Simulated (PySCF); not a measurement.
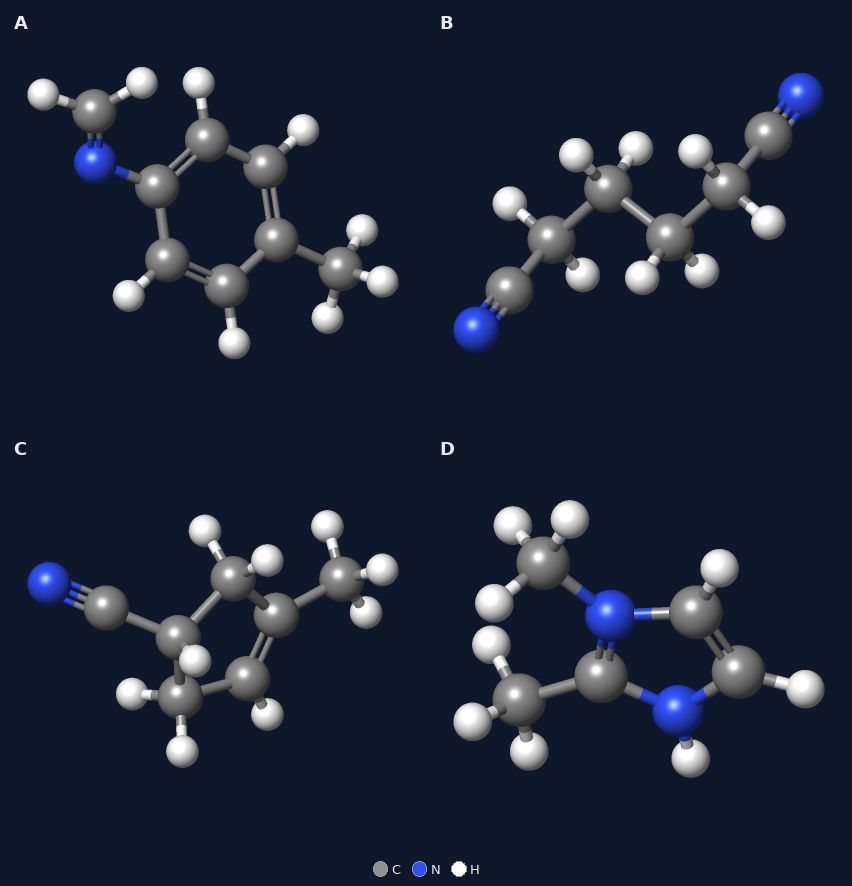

Source: calculation with PySCF.

Question: Match each picture to its SMILES.
(1) CC1=CC[C@H](C#N)C1
(2) Cc1[nH]cc[n+]1C
(3) C=Nc1ccc(C)cc1
(4) N#CCCCCC#N

Answer: A is (3), B is (4), C is (1), D is (2).

Cost: 4 timed runs behind this (inputs of 16 to 18 atoms) took 26 to 83 s of wall time each, on one thread of various AMD EPYC and Intel Xeon processors (where recorded). Some hosts were shared with other jobs, which can slow a run.
